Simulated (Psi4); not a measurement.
**Run report: AlH₃, geometry relaxation (part 1 of 5)**

AlH₃, SMILES [AlH3], computed with MP2/aug-cc-pVDZ, RHF (Psi4 1.11).

The geometry comes from this level: PBE0-D4/def2-TZVP.

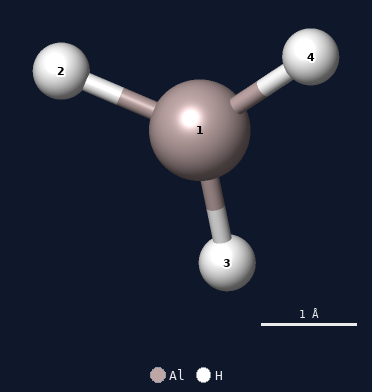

*The starting structure (ball-and-stick view, seen at a tilt; atoms are numbered from 1 in the order of the input). Sticks mark near contacts.*

### Input file (calc.py)
```python
import psi4

psi4.set_memory(1600000000)
psi4.set_num_threads(1)
psi4.core.set_output_file('alh3.out', False)

molecule = psi4.geometry("""
Al     0.013700    -0.014800    -0.005100
H      0.633200     0.670900     1.283600
H     -1.340800    -0.832000     0.105100
H      0.749400     0.115700    -1.403900
units angstrom
symmetry c1
""")

psi4.set_options({
    'basis': 'aug-cc-pVDZ',
    'reference': 'rhf',
    'puream': True,
    'scf_type': 'df',
    'num_frozen_docc': 5,
    'df_basis_scf': 'def2-universal-jfit',
    'g_convergence': 'gau_tight',
    'geom_maxiter': 50,
})

e = psi4.optimize('mp2', molecule=molecule)
print(f'total energy {e:.8f} hartree = {e * 27.211386:.5f} eV')
molecule.save_xyz_file('final.xyz', False)
```

Run as:
```bash
python calc.py
```

### What the program printed
```
gradient() will perform analytic gradient computation.

   => Loading Basis Set <=

    Name: AUG-CC-PVDZ
    Role: ORBITAL
    Keyword: BASIS

         ---------------------------------------------------------
                                   SCF
                              RHF Reference
                        1 Threads,   1525 MiB Core
         ---------------------------------------------------------

  ==> Geometry <==

    Molecular point group: c1
    Full point group: C1

    Geometry (in Angstrom), charge = 0, multiplicity = 1:

       Center              X                  Y                   Z               Mass
    ------------   -----------------  -----------------  -----------------  -----------------
         AL          -0.000023511988     0.000033588554    -0.000003358855    26.981538530000
         H            0.619476488012     0.685733588554     1.288696641145     1.007825032230
         H           -1.354523511988    -0.817166411446     0.110196641145     1.007825032230
         H            0.735676488012     0.130533588554    -1.398803358855     1.007825032230

  Running in c1 symmetry.

  Rotational constants: A =      4.43438  B =      4.43420  C =      2.21715 [cm^-1]
  Rotational constants: A = 132939.30202  B = 132934.09030  C =  66468.35585 [MHz]
  Nuclear repulsion =   13.592190814956911

  Charge       = 0
  Multiplicity = 1
  Electrons    = 16
  Nalpha       = 8
  Nbeta        = 8

  ==> Algorithm <==

  SCF Algorithm Type is DF.
  DIIS enabled.
  MOM disabled.
  Fractional occupation disabled.
  Guess Type is SAD.
  Energy threshold   = 1.00e-10
  Density threshold  = 1.00e-10
  Integral threshold = 1.00e-12

  ==> Primary Basis <==

  Basis Set: AUG-CC-PVDZ
    Blend: AUG-CC-PVDZ
    Number of shells: 26
    Number of basis functions: 54
    Number of Cartesian functions: 56
    Spherical Harmonics?: true
    Max angular momentum: 2

   => Loading Basis Set <=

    Name: DEF2-UNIVERSAL-JFIT
    Role: JKFIT
    Keyword: DF_BASIS_SCF

  ==> Integral Setup <==

  DFHelper Memory: AOs need 0.002 GiB; user supplied 1.118 GiB.
  SCF_SUBTYPE=INCORE selected. In-core MEM_DF algorithm will be used.
  Using in-core AOs.

  ==> MemDFJK: Density-Fitted J/K Matrices <==

    J tasked:                   Yes
    K tasked:                   Yes
    wK tasked:                   No
    Memory [MiB]:              1144
    Algorithm:                 Core
    Schwarz Cutoff:           1E-12
    Mask sparsity (%):       0.0000
    Fitting Condition:        1E-10

   => Auxiliary Basis Set <=

  Basis Set: DEF2-UNIVERSAL-JFIT
    Blend: DEF2-UNIVERSAL-JFIT
    Number of shells: 32
    Number of basis functions: 84
    Number of Cartesian functions: 99
    Spherical Harmonics?: true
    Max angular momentum: 4

  Minimum eigenvalue in the overlap matrix is 1.5728489708E-03.
  Reciprocal condition number of the overlap matrix is 2.5068522704E-04.
    Using symmetric orthogonalization.

  ==> Pre-Iterations <==

  SCF Guess: Superposition of Atomic Densities via on-the-fly atomic UHF (no occupation information).

   -------------------------
    Irrep   Nso     Nmo
   -------------------------
     A         54      54
   -------------------------
    Total      54      54
   -------------------------

  ==> Iterations <==

                           Total Energy        Delta E     RMS |[F,P]|

   @DF-RHF iter SAD:  -241.90777786962482   -2.41908e+02   0.00000e+00
   @DF-RHF iter   1:  -242.52789354042707   -6.20116e-01   1.21942e-03 ADIIS/DIIS
   @DF-RHF iter   2:  -242.53352572488208   -5.63218e-03   3.20327e-04 ADIIS/DIIS
   @DF-RHF iter   3:  -242.53407136584957   -5.45641e-04   4.10874e-05 DIIS
   @DF-RHF iter   4:  -242.53408159530053   -1.02295e-05   5.41957e-06 DIIS
   @DF-RHF iter   5:  -242.53408176130230   -1.66002e-07   1.06858e-06 DIIS
   @DF-RHF iter   6:  -242.53408176788611   -6.58380e-09   9.01973e-08 DIIS
   @DF-RHF iter   7:  -242.53408176792868   -4.25757e-11   7.59760e-09 DIIS
   @DF-RHF iter   8:  -242.53408176792891   -2.27374e-13   6.66221e-10 DIIS
   @DF-RHF iter   9:  -242.53408176792885    5.68434e-14   6.27431e-11 DIIS
  Energy and wave function converged.

  ==> Post-Iterations <==

    Orbital Energies [Eh]
    ---------------------

    Doubly Occupied:

       1A    -58.491283     2A     -4.838561     3A     -2.963771
       4A     -2.963769     5A     -2.958256     6A     -0.570960
       7A     -0.428837     8A     -0.428823

    Virtual:

       9A      0.014929    10A      0.033608    11A      0.033608
      12A      0.043223    13A      0.071307    14A      0.089537
      15A      0.110238    16A      0.110238    17A      0.136667
      18A      0.136671    19A      0.149233    20A      0.149234
      21A      0.159589    22A      0.262100    23A      0.305429
      24A      0.305429    25A      0.309462    26A      0.348463
      27A      0.348469    28A      0.367253    29A      0.406242
      30A      0.406243    31A      0.425051    32A      0.472395
      33A      0.472398    34A      0.516171    35A      0.549875
      36A      0.596899    37A      0.596913    38A      0.704826
      39A      0.704833    40A      0.856053    41A      0.881252
      42A      0.881258    43A      1.129887    44A      1.209418
      45A      1.209432    46A      1.855060    47A      1.900151
      48A      1.930522    49A      1.930525    50A      1.969276
      51A      1.969288    52A      2.015475    53A      2.205642
      54A      2.205658

    Final Occupation by Irrep:
              A
    DOCC [     8 ]
    NA   [     8 ]
    NB   [     8 ]

  @DF-RHF Final Energy:  -242.53408176792885

   => Energetics <=

    Nuclear Repulsion Energy =             13.5921908149569113
    One-Electron Energy =                -364.9640223293032477
    Two-Electron Energy =                 108.8377497464175008
    Total Energy =                       -242.5340817679288534

Computation Completed

Properties will be evaluated at   0.000000,   0.000000,   0.000000 [a0]

Properties computed using the SCF density matrix

 Multipole Moments:

 ------------------------------------------------------------------------------------
     Multipole            Electronic (a.u.)      Nuclear  (a.u.)        Total (a.u.)
 ------------------------------------------------------------------------------------

 L = 1.  Multiply by 2.5417464519 to convert [e a0] to [Debye]
 Dipole X            :         -0.0010946            0.0006119           -0.0004827
 Dipole Y            :          0.0015467           -0.0008742            0.0006725
 Dipole Z            :         -0.0001379            0.0000874           -0.0000505
 Magnitude           :                                                    0.0008293

 ------------------------------------------------------------------------------------

	total time  =          0 seconds =       0.00 minutes

  //>>>>>>>>>>>>>>>>>>>>>>>>>>>>>>>>>>>//
  //               DFMP2               //
  //<<<<<<<<<<<<<<<<<<<<<<<<<<<<<<<<<<<//

   => Loading Basis Set <=

    Name: (AUG-CC-PVDZ AUX)
    Role: RIFIT
    Keyword: DF_BASIS_MP2

	 --------------------------------------------------------
	                          DF-MP2
	      2nd-Order Density-Fitted Moller-Plesset Theory
	              RMP2 Wavefunction,   1 Threads

	 --------------------------------------------------------

   => Auxiliary Basis Set <=

  Basis Set: (AUG-CC-PVDZ AUX)
    Blend: AUG-CC-PVDZ-RI
    Number of shells: 55
    Number of basis functions: 161
    Number of Cartesian functions: 185
    Spherical Harmonics?: true
    Max angular momentum: 3

	 --------------------------------------------------------
	                 NBF =    54, NAUX =   161
	 --------------------------------------------------------
	   CLASS    FOCC     OCC    AOCC    AVIR     VIR    FVIR
	   PAIRS       5       8       3      46      46       0
	 --------------------------------------------------------

  DFHelper Memory: AOs need 0.002 GiB; user supplied 1.118 GiB.
  SCF_SUBTYPE=INCORE selected. In-core MEM_DF algorithm will be used.
  Using in-core AOs.

         ------------------------------------------------------------
                                     CPHF
         ------------------------------------------------------------

  ==> Geometry <==

    Molecular point group: c1
    Full point group: C1

    Geometry (in Angstrom), charge = 0, multiplicity = 1:

       Center              X                  Y                   Z               Mass
    ------------   -----------------  -----------------  -----------------  -----------------
         AL          -0.000023511988     0.000033588554    -0.000003358855    26.981538530000
         H            0.619476488012     0.685733588554     1.288696641145     1.007825032230
         H           -1.354523511988    -0.817166411446     0.110196641145     1.007825032230
         H            0.735676488012     0.130533588554    -1.398803358855     1.007825032230

  Nuclear repulsion =   13.592190814956911
  Reference energy  = -242.534081767928853

  ==> Basis Set <==

  Basis Set: AUG-CC-PVDZ
    Blend: AUG-CC-PVDZ
    Number of shells: 26
    Number of basis functions: 54
    Number of Cartesian functions: 56
    Spherical Harmonics?: true
    Max angular momentum: 2

   Number of roots    =         1
   Preconditioning    =    JACOBI
   Convergence cutoff =     1E-06
   Maximum iterations =       100

   => Auxiliary Basis Set <=

  Basis Set: DEF2-UNIVERSAL-JFIT
    Blend: DEF2-UNIVERSAL-JFIT
    Number of shells: 32
    Number of basis functions: 84
    Number of Cartesian functions: 99
    Spherical Harmonics?: true
    Max angular momentum: 4

  ==> CPHF Iterations <==

  => Iterations <=

             Iter  Converged  Remaining    Residual
  CGR           1          0          1   1.627E-02
  CGR           2          0          1   2.034E-03
  CGR           3          0          1   1.656E-04
  CGR           4          0          1   1.291E-05
  CGR           5          0          1   1.975E-06
  CGR           6          1          0   1.764E-07

    CGRSolver converged.

  ==> DFCorrGrad: Density-Fitted Correlated Gradients <==

    Integrals threads:           1
    Memory [GiB]:            1.118
    Schwarz Cutoff:          0E+00
    Fitting Condition:       1E-10

   => Auxiliary Basis Set <=

  Basis Set: DEF2-UNIVERSAL-JFIT
    Blend: DEF2-UNIVERSAL-JFIT
    Number of shells: 32
    Number of basis functions: 84
    Number of Cartesian functions: 99
    Spherical Harmonics?: true
    Max angular momentum: 4

	-----------------------------------------------------------
	 ==================> DF-MP2 Energies <====================
	-----------------------------------------------------------
	 Reference Energy          =    -242.5340817679288534 [Eh]
	 Singles Energy            =      -0.0000000000000000 [Eh]
	 Same-Spin Energy          =      -0.0040760316189861 [Eh]
	 Opposite-Spin Energy      =      -0.0765815374662411 [Eh]
	 Correlation Energy        =      -0.0806575690852272 [Eh]
	 Total Energy              =    -242.6147393370140719 [Eh]
	-----------------------------------------------------------
	 ================> DF-SCS-MP2 Energies <==================
	-----------------------------------------------------------
	 SCS Same-Spin Scale       =       0.3333333333333333 [-]
	 SCS Opposite-Spin Scale   =       1.2000000000000000 [-]
	 SCS Same-Spin Energy      =      -0.0013586772063287 [Eh]
	 SCS Opposite-Spin Energy  =      -0.0918978449594893 [Eh]
	 SCS Correlation Energy    =      -0.0932565221658180 [Eh]
	 SCS Total Energy          =    -242.6273382900946842 [Eh]
	-----------------------------------------------------------

  -Total Gradient:
     Atom            X                  Y                   Z
    ------   -----------------  -----------------  -----------------
       1       -0.000038932403     0.000039556041     0.000007046803
       2        0.004733877824     0.005219030194     0.009831604153
       3       -0.010319421166    -0.006242750825     0.000840374987
       4        0.005624475745     0.000984164590    -0.010679025943

	total time  =          1 seconds =       0.02 minutes

    			-----------------------------------------

    			 OPTKING 3.0: for geometry optimizations

    			        with contributions from

    			-----------------------------------------

	                            ===> Fragment 1 <==

	 Z (Atomic Numbers)          Masses                          Geom
	      13.000000            26.981539         -0.00004443  0.00006347 -0.00000635
	       1.000000             1.007825          1.17064090  1.29584868  2.43528371
	       1.000000             1.007825         -2.55967847 -1.54422072  0.20824147
	       1.000000             1.007825          1.39022708  0.24667273 -2.64335525

	 - Coordinate -           - BOHR/RAD -       - ANG/DEG -
	 R(1,2)           =         2.996698           1.585784
	 R(1,3)           =         2.996649           1.585759
	 R(1,4)           =         2.996826           1.585852
	 B(2,1,3)         =         2.094449         120.003063
	 B(2,1,4)         =         2.094383         119.999314
	 B(3,1,4)         =         2.094353         119.997604
	 O(2,1,3,4)       =         0.000766           0.043899
	 O(3,1,2,4)       =        -0.000766          -0.043899
	 O(4,1,2,3)       =         0.000766           0.043901
```

Cost: the Psi4 run behind this (4 atoms in its input) took 4.5 s (wall time) on one thread of Intel Xeon 6975P-C (Granite Rapids). The host was shared with other jobs.
